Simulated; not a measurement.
# Photoemission of amorphous In2O3, part 5 of 7

Wanted: XPS lines and valence band of amorphous In2O3, from a random start taken through short hot and cool dynamics. Spin–orbit coupling is left out of the bands throughout.

DFT, PBE, plane-wave PAW, scalar-relativistic; PAW set soft_1.

So far. Step 5 (Dynamics at 300 K): Beyond half the shortest lattice vector, 4.0 Å, g(r) counts periodic images.

## Step 6: Relaxation

The quenched cell is relaxed to a local minimum.

File input.yaml:

```yaml
crystal:
  lattice:
    - [7.9594452596, 0.0, 0.0]
    - [0.0, 7.9594452596, 0.0]
    - [0.0, 0.0, 7.9594452596]
  atoms:
    - { symbol: In, position: [0.3207737154, 0.4781361596, 0.2180080769] }
    - { symbol: In, position: [0.2789954884, 1.1373721848, 0.5499380086] }
    - { symbol: In, position: [-0.0033270348, 0.8584847061, 0.8749425851] }
    - { symbol: In, position: [0.5660163239, 0.1740083338, 0.2372176412] }
    - { symbol: In, position: [0.8754808858, 0.4260489522, 0.9704411732] }
    - { symbol: In, position: [0.6762841177, 0.6488790165, 0.2225470572] }
    - { symbol: In, position: [0.2070473918, 0.1666498111, 1.0098588689] }
    - { symbol: In, position: [0.2364661402, 0.8257605451, 0.3310430023] }
    - { symbol: In, position: [0.3245106426, 0.553987888, 0.7998851554] }
    - { symbol: In, position: [-0.0195579546, 0.5528744238, 0.5495109924] }
    - { symbol: In, position: [0.8724419935, 1.1529615932, 0.6393769656] }
    - { symbol: In, position: [-0.0800886637, 0.0255730393, 0.252375896] }
    - { symbol: In, position: [0.5687260194, 0.9052961902, 0.9654391715] }
    - { symbol: In, position: [0.6050941848, 0.7808509922, 0.5923533138] }
    - { symbol: O, position: [-0.1618284115, 0.6793525309, 0.018031868] }
    - { symbol: O, position: [0.1302352568, 0.1153355623, 0.7662245157] }
    - { symbol: O, position: [0.1411674042, -0.0796614188, 0.0922688369] }
    - { symbol: O, position: [0.5383713885, 0.6878904474, 0.8263095504] }
    - { symbol: O, position: [0.1042011022, 0.5811761455, 0.3221308566] }
    - { symbol: O, position: [0.0564948121, 0.9763851731, 0.4592654942] }
    - { symbol: O, position: [0.7693961117, 0.2082632654, 0.4043935126] }
    - { symbol: O, position: [0.6028178467, 0.4123039675, 0.1349833326] }
    - { symbol: O, position: [0.125819739, 0.7042321995, 0.7093583069] }
    - { symbol: O, position: [0.7600609588, 0.9400890837, 0.7614849714] }
    - { symbol: O, position: [-0.2047611127, 0.6937232479, 0.4507243415] }
    - { symbol: O, position: [0.9311342033, 0.1900827888, 1.0509664005] }
    - { symbol: O, position: [0.6859600924, 0.9361169098, 0.1912971562] }
    - { symbol: O, position: [0.1779902517, 0.4355028687, 0.9845127196] }
    - { symbol: O, position: [0.4314253473, -0.0600941013, 0.4730195886] }
    - { symbol: O, position: [-0.1691407765, 0.4044940342, 0.7160196592] }
    - { symbol: O, position: [0.4707033839, 0.1372862416, 0.9815054827] }
    - { symbol: O, position: [0.2901430301, 0.2088397433, 0.2842801549] }
    - { symbol: O, position: [0.3438213105, 0.3982203012, 0.5875993293] }
    - { symbol: O, position: [0.4232108199, 0.7135298554, 0.1615834741] }
    - { symbol: O, position: [0.4362518589, 0.4922320378, 0.4654369396] }
kpoints:
  mp_grid: { grid: [2, 2, 2] }
scf:
  occupations: { method: fermi_dirac, width: 0.03 }
  n_extra_bands: 25
hamiltonian:
  xc: pbe
  pseudopotentials: { kind: paw, paw: { folder: soft_1 } }
output:
  forces: true
relax:
  f_tol: 0.05
  max_steps: 60
```

Launch:

```sh
dft run input.yaml --threads 8 --pin off --max-ram 23552MiB --backend cpu --events-out ev --progress --plain --runs-dir out
```

Numbers of over 12 decimals in the logs are rounded to 6 here.

The log of the run:

```text
[...]
Crystal: 35 atoms, lattice volume = 504.253 Å³
Basis set: ecut = 420 eV, 9795 PW (Γ), exchange–correlation on 108×108×108 points (8 copies of the dense FFT grid, shifted against one another)
Bands: 179, of which v1, the nominal top of the filled ones, is band 154 counted from 1 (153 counted from 0)
Symmetry: 1 space group operations
[...]
k-points: 8
[...]
SCF iter   1: F=—  HF=-90284.471011 eV  |F-HF|=—  |Δ(HF+E_count)|=         —  Δρ=8.37e-2  dr2=5.15e1  ethr=3.10e-3  ⟨swp⟩=6.0  Hψ=5169  notcnv=0
[...]
SCF iter   9: F=-90276.857699 eV  HF=-90276.857702 eV  |F-HF|=3.65e-6  |Δ(HF+E_count)|=   1.27e-5  Δρ=4.32e-5  dr2=1.24e-5  ethr=2.03e-8  ⟨swp⟩=2.0  Hψ=4546  notcnv=0
SCF 1 converged in 9 iterations: F = -90276.857699 eV  dr2 = 1.24e-5
[...]
relax step   1: F+E_penalty+E_count = -90276.85769874 eV  Δ(F+E_penalty+E_count) = +0.000e0 eV  max|allowed force component| = 1.214e0 eV/Å  Δτ_max = 0.0000 Å  (9 SCF iters, dr2 threshold 6.25e-5 eV, accepted)
[...]
SCF iter   7: F=-90277.609668 eV  HF=-90277.609683 eV  |F-HF|=1.44e-5  |Δ(HF+E_count)|=   2.64e-5  Δρ=6.03e-5  dr2=2.53e-5  ethr=2.99e-8  ⟨swp⟩=2.0  Hψ=5084  notcnv=0
SCF 2 converged in 7 iterations: F = -90277.609668 eV  dr2 = 2.53e-5
[...]
relax step   2: F+E_penalty+E_count = -90277.60966809 eV  Δ(F+E_penalty+E_count) = -7.520e-1 eV  max|allowed force component| = 6.528e-1 eV/Å  Δτ_max = 0.1826 Å  (7 SCF iters, dr2 threshold 9.21e-5 eV, accepted)
SCF iter   1: F=—  HF=-90278.169775 eV  |F-HF|=—  |Δ(HF+E_count)|=         —  Δρ=2.34e-2  dr2=1.29e0  ethr=2.56e-3  ⟨swp⟩=4.4  Hψ=3838  notcnv=0  defer=60
[...]
SCF iter   8: F=-90277.973174 eV  HF=-90277.973185 eV  |F-HF|=1.04e-5  |Δ(HF+E_count)|=   3.10e-6  Δρ=5.15e-5  dr2=1.49e-5  ethr=8.65e-9  ⟨swp⟩=4.0  Hψ=4379  notcnv=0
SCF 3 converged in 8 iterations: F = -90277.973174 eV  dr2 = 1.49e-5
[...]
relax step   3: F+E_penalty+E_count = -90277.97317441 eV  Δ(F+E_penalty+E_count) = -3.635e-1 eV  max|allowed force component| = 9.138e-1 eV/Å  Δτ_max = 0.2000 Å  (8 SCF iters, dr2 threshold 2.66e-5 eV, accepted)
[... from here on, the SCF cycles and remarks between the steps are left out ...]
relax step   4: F+E_penalty+E_count = -90278.36334523 eV  Δ(F+E_penalty+E_count) = -3.902e-1 eV  max|allowed force component| = 1.795e0 eV/Å  Δτ_max = 0.1965 Å  (9 SCF iters, dr2 threshold 1.00e-4 eV, accepted)
relax step   5: F+E_penalty+E_count = -90279.22414906 eV  Δ(F+E_penalty+E_count) = -8.608e-1 eV  max|allowed force component| = 1.972e0 eV/Å  Δτ_max = 0.1946 Å  (11 SCF iters, dr2 threshold 1.00e-4 eV, accepted)
relax step   6: F+E_penalty+E_count = -90280.01730247 eV  Δ(F+E_penalty+E_count) = -7.932e-1 eV  max|allowed force component| = 7.274e-1 eV/Å  Δτ_max = 0.1973 Å  (10 SCF iters, dr2 threshold 1.00e-4 eV, accepted)
relax step   7: F+E_penalty+E_count = -90280.50897015 eV  Δ(F+E_penalty+E_count) = -4.917e-1 eV  max|allowed force component| = 4.299e-1 eV/Å  Δτ_max = 0.2000 Å  (8 SCF iters, dr2 threshold 7.20e-5 eV, accepted)
relax step   8: F+E_penalty+E_count = -90280.69453677 eV  Δ(F+E_penalty+E_count) = -1.856e-1 eV  max|allowed force component| = 3.895e-1 eV/Å  Δτ_max = 0.2000 Å  (7 SCF iters, dr2 threshold 2.51e-5 eV, accepted)
relax step   9: F+E_penalty+E_count = -90280.85352430 eV  Δ(F+E_penalty+E_count) = -1.590e-1 eV  max|allowed force component| = 4.850e-1 eV/Å  Δτ_max = 0.1937 Å  (7 SCF iters, dr2 threshold 5.30e-5 eV, accepted)
relax step  10: F+E_penalty+E_count = -90280.99871234 eV  Δ(F+E_penalty+E_count) = -1.452e-1 eV  max|allowed force component| = 4.762e-1 eV/Å  Δτ_max = 0.1980 Å  (7 SCF iters, dr2 threshold 1.00e-4 eV, accepted)
relax step  11: F+E_penalty+E_count = -90281.13837520 eV  Δ(F+E_penalty+E_count) = -1.397e-1 eV  max|allowed force component| = 2.502e-1 eV/Å  Δτ_max = 0.1957 Å  (7 SCF iters, dr2 threshold 1.00e-4 eV, accepted)
relax step  12: F+E_penalty+E_count = -90281.21801191 eV  Δ(F+E_penalty+E_count) = -7.964e-2 eV  max|allowed force component| = 6.804e-2 eV/Å  Δτ_max = 0.2000 Å  (8 SCF iters, dr2 threshold 1.73e-5 eV, accepted)
relax step  13: F+E_penalty+E_count = -90281.23420235 eV  Δ(F+E_penalty+E_count) = -1.619e-2 eV  max|allowed force component| = 1.274e-1 eV/Å  Δτ_max = 0.2000 Å  (11 SCF iters, accepted)
relax step  14: F+E_penalty+E_count = -90281.29815125 eV  Δ(F+E_penalty+E_count) = -6.395e-2 eV  max|allowed force component| = 2.382e-1 eV/Å  Δτ_max = 0.2000 Å  (11 SCF iters, accepted)
relax step  15: F+E_penalty+E_count = -90281.35452953 eV  Δ(F+E_penalty+E_count) = -5.638e-2 eV  max|allowed force component| = 9.864e-1 eV/Å  Δτ_max = 0.1939 Å  (7 SCF iters, dr2 threshold 5.67e-5 eV, accepted)
relax step  16: F+E_penalty+E_count = -90281.52632037 eV  Δ(F+E_penalty+E_count) = -1.718e-1 eV  max|allowed force component| = 6.018e-1 eV/Å  Δτ_max = 0.1952 Å  (7 SCF iters, dr2 threshold 1.00e-4 eV, accepted)
relax step  17: F+E_penalty+E_count = -90281.67117825 eV  Δ(F+E_penalty+E_count) = -1.449e-1 eV  max|allowed force component| = 4.564e-1 eV/Å  Δτ_max = 0.2000 Å  (7 SCF iters, dr2 threshold 1.00e-4 eV, accepted)
relax step  18: F+E_penalty+E_count = -90281.85969197 eV  Δ(F+E_penalty+E_count) = -1.885e-1 eV  max|allowed force component| = 3.275e-1 eV/Å  Δτ_max = 0.1961 Å  (7 SCF iters, dr2 threshold 7.75e-5 eV, accepted)
relax step  19: F+E_penalty+E_count = -90282.01014529 eV  Δ(F+E_penalty+E_count) = -1.505e-1 eV  max|allowed force component| = 1.210e-1 eV/Å  Δτ_max = 0.2000 Å  (7 SCF iters, dr2 threshold 5.52e-5 eV, accepted)
relax step  20: F+E_penalty+E_count = -90282.08851815 eV  Δ(F+E_penalty+E_count) = -7.837e-2 eV  max|allowed force component| = 1.479e-1 eV/Å  Δτ_max = 0.2000 Å  (11 SCF iters, accepted)
relax step  21: F+E_penalty+E_count = -90282.09533836 eV  Δ(F+E_penalty+E_count) = -6.820e-3 eV  max|allowed force component| = 6.333e-1 eV/Å  Δτ_max = 0.1960 Å  (9 SCF iters, dr2 threshold 2.98e-6 eV, accepted)
relax step  22: F+E_penalty+E_count = -90282.17641164 eV  Δ(F+E_penalty+E_count) = -8.107e-2 eV  max|allowed force component| = 1.321e-1 eV/Å  Δτ_max = 0.2000 Å  (6 SCF iters, dr2 threshold 1.00e-4 eV, accepted)
SCF iter   1: F=—  HF=-90282.196091 eV  |F-HF|=—  |Δ(HF+E_count)|=         —  Δρ=4.34e-3  dr2=4.79e-2  ethr=1.45e-4  ⟨swp⟩=4.0  Hψ=3358  notcnv=0  defer=147
[...]
SCF iter  10: F=-90282.185963 eV  HF=-90282.185963 eV  |F-HF|=1.37e-8  |Δ(HF+E_count)|=   5.53e-8  Δρ=3.42e-6  dr2=5.89e-8  ethr=3.25e-11  ⟨swp⟩=4.0  Hψ=4428  notcnv=0
SCF 23 converged in 10 iterations: F = -90282.185963 eV  dr2 = 5.89e-8
relax step  23: F+E_penalty+E_count = -90282.18596291 eV  Δ(F+E_penalty+E_count) = -9.551e-3 eV  max|allowed force component| = 4.254e-2 eV/Å  Δτ_max = 0.0773 Å  (10 SCF iters, accepted)
SCF converged after 10 iterations
Free energy (F): -90282.185963 eV
[...]
Internal energy: -90282.185962 eV  (E = F + TS)
E sigma→0 (E₀):  -90282.185963 eV
Entropy (-TS):   -0.000001 eV (-0.000 meV/atom)
Fermi energy:    7.848190 eV
[...]
--- Forces (eV/Å), atoms counted from 1 ---
  atom   1  In     0.00409195     0.00847479     0.00249277
  atom   2  In    -0.00133359     0.00385459    -0.00075704
  atom   3  In    -0.00849493    -0.01346626     0.00059073
  atom   4  In     0.03943456     0.00465017     0.00547013
  atom   5  In    -0.03909974     0.00678294    -0.00267600
  atom   6  In     0.00785814    -0.00381471    -0.01443322
  atom   7  In     0.00485402     0.00068944    -0.01023404
  atom   8  In     0.00004488     0.00065838    -0.01658295
  atom   9  In     0.01407636     0.01797054    -0.03630918
  atom  10  In     0.00788854     0.01360668     0.02193163
  atom  11  In    -0.04254013     0.00360953    -0.00136256
  atom  12  In    -0.01783173    -0.01467425     0.02434490
  atom  13  In     0.01190964    -0.00377024     0.01381976
  atom  14  In     0.00359339     0.01434261     0.02526635
  atom  15  O      0.01000328     0.01000337     0.00551346
  atom  16  O      0.01575907    -0.00813704    -0.00100236
  atom  17  O     -0.00246591    -0.00607212    -0.01037125
  atom  18  O     -0.02068091     0.00514107     0.00743603
  atom  19  O     -0.00268403    -0.00822356     0.00409426
  atom  20  O     -0.00799140     0.01393015     0.01304250
  atom  21  O     -0.02811995    -0.01435921    -0.02043908
  atom  22  O     -0.00207213     0.00163863     0.00364941
  atom  23  O      0.01364732     0.00087692     0.01950138
  atom  24  O     -0.00881486     0.00703806    -0.01401196
  atom  25  O      0.00542924    -0.00528950    -0.01163661
  atom  26  O      0.00266911     0.00854021     0.00355789
  atom  27  O      0.00317353    -0.01082677    -0.01554671
  atom  28  O      0.00142429    -0.00308441     0.00045854
  atom  29  O      0.02238678    -0.02121905     0.02651185
  atom  30  O      0.02189740     0.00315710     0.00392467
  atom  31  O     -0.00268821    -0.01610892    -0.00725896
  atom  32  O     -0.01099102     0.01100272    -0.00474640
  atom  33  O     -0.00055334     0.00076240    -0.00735115
  atom  34  O      0.01076939    -0.01783533    -0.00741000
  atom  35  O     -0.00450607     0.01021378     0.00062645
  max |Σ_I F_I| component: 1.03e-4 eV/Å
--- Relaxed structure (23 steps of the walk, 23 accepted, 0 SCFs on fresh bases) ---
  F+E_penalty+E_count = -90282.18596291 eV   max|allowed force component| = 4.254e-2 eV/Å
  atoms:
    - { symbol: In, position: [0.314161, 0.428858, 0.299318] }
    - { symbol: In, position: [0.277290, 1.095751, 0.600806] }
    - { symbol: In, position: [-0.015908, 0.846068, 0.872492] }
    - { symbol: In, position: [0.592425, 0.165298, 0.298172] }
    - { symbol: In, position: [0.973748, 0.465665, 0.955738] }
    - { symbol: In, position: [0.676701, 0.650473, 0.216515] }
    - { symbol: In, position: [0.217512, 0.164933, 0.998356] }
    - { symbol: In, position: [0.236581, 0.791106, 0.298286] }
    - { symbol: In, position: [0.317472, 0.539474, 0.733835] }
    - { symbol: In, position: [-0.038580, 0.498022, 0.519755] }
    - { symbol: In, position: [0.822189, 1.158730, 0.682130] }
    - { symbol: In, position: [-0.043447, 0.059467, 0.263154] }
    - { symbol: In, position: [0.550821, 0.905157, 0.957679] }
    - { symbol: In, position: [0.599432, 0.787640, 0.581789] }
    - { symbol: O, position: [-0.165064, 0.672622, 0.015397] }
    - { symbol: O, position: [0.068525, 0.081148, 0.771390] }
    - { symbol: O, position: [0.116462, -0.083561, 0.089956] }
    - { symbol: O, position: [0.510619, 0.691444, 0.804819] }
    - { symbol: O, position: [0.088923, 0.560656, 0.289309] }
    - { symbol: O, position: [0.106391, 0.952567, 0.453215] }
    - { symbol: O, position: [0.837250, 0.233830, 0.430406] }
    - { symbol: O, position: [0.568942, 0.414743, 0.232295] }
    - { symbol: O, position: [0.073585, 0.646438, 0.730430] }
    - { symbol: O, position: [0.750925, 0.930664, 0.772994] }
    - { symbol: O, position: [-0.205411, 0.692613, 0.443596] }
    - { symbol: O, position: [0.965478, 0.238561, 1.075573] }
    - { symbol: O, position: [0.716851, 0.974782, 0.169469] }
    - { symbol: O, position: [0.241345, 0.431863, 0.965931] }
    - { symbol: O, position: [0.523530, 0.034542, 0.517304] }
    - { symbol: O, position: [-0.172687, 0.406236, 0.736556] }
    - { symbol: O, position: [0.416121, 0.095741, 0.843675] }
    - { symbol: O, position: [0.325604, 0.167286, 0.246797] }
    - { symbol: O, position: [0.226371, 0.353183, 0.559480] }
    - { symbol: O, position: [0.447971, 0.760609, 0.150105] }
    - { symbol: O, position: [0.390207, 0.649572, 0.477612] }
```

Wall time 97 s (8 threads of Intel Xeon at 2.60GHz (Ice Lake), shared host); peak memory 3.2 GiB.

The steps of the relaxation (22 of 23):

```csv
step,energy less that of the first step (eV),largest force component (eV/Å)
1,0.0000,1.2139
2,-0.7520,0.6528
3,-1.1155,0.9138
4,-1.5056,1.7955
5,-2.3665,1.9722
6,-3.1596,0.7274
7,-3.6513,0.4299
8,-3.8368,0.3895
9,-3.9958,0.4850
10,-4.1410,0.4762
11,-4.2807,0.2502
13,-4.3765,0.1274
14,-4.4405,0.2382
15,-4.4968,0.9864
16,-4.6686,0.6018
17,-4.8135,0.4564
18,-5.0020,0.3275
19,-5.1524,0.1210
20,-5.2308,0.1479
21,-5.2376,0.6333
22,-5.3187,0.1321
23,-5.3283,0.0425
```

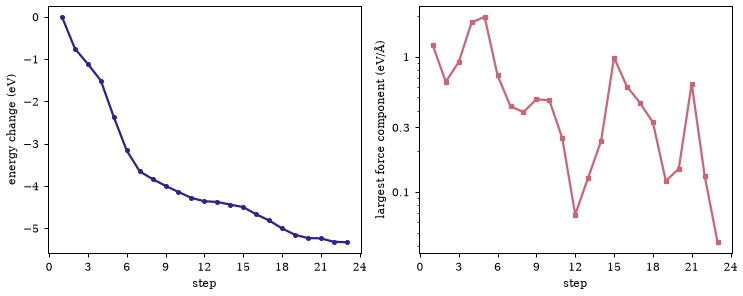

Energy and largest force along the relaxation.

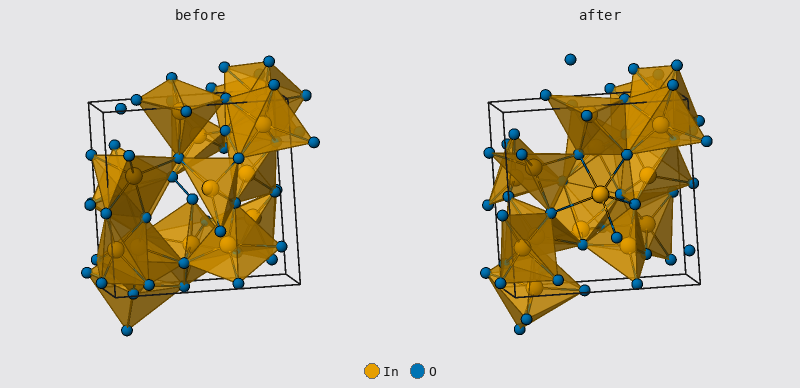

Before and after, at one scale. Bonds to atoms that aren't drawn are left out.

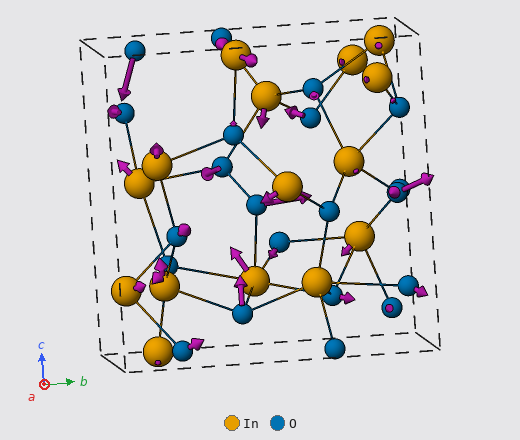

Displacements in the relaxation, scaled; the longest in the cell stands for 1.31 Å. Bonds to atoms that aren't drawn are left out. Some periodic images of atoms are drawn too.

The atoms that moved most (Å):

```csv
atom,dx,dy,dz,length
O35,-0.366,1.252,0.097,1.308
O31,-0.434,-0.331,-1.097,1.225
O29,0.733,0.753,0.352,1.109
O33,-0.935,-0.358,-0.224,1.026
In5,0.782,0.315,-0.117,0.851
O22,-0.270,0.019,0.775,0.820
In1,-0.053,-0.392,0.647,0.759
O23,-0.416,-0.460,0.168,0.642
```

This step gave:

| Property | Result |
| --- | --- |
| free energy | -90282.1860 eV |
| Fermi energy | 7.848 eV |
| gap by band count | 0.7881 eV |

The relaxation ends 152 meV an atom lower, with a largest force component of 0.043 eV/Å.

(Continued in part 6 of 7.)

[Logs are printed without paths, hosts, clocks, repeated set-up lines and the standing remarks that a program may print on its own settings, such as how far it seeks lower states.]

[Hosts, paths, dates, database ids (printed as entryN), source tags and the programs' standing remarks are cut or masked in the printed files.]

[Maps of the electrostatic potential energy from the program leave out the sawtooth potential of an applied field or a dipole correction, so their vacuum need not be flat; work functions include it.]
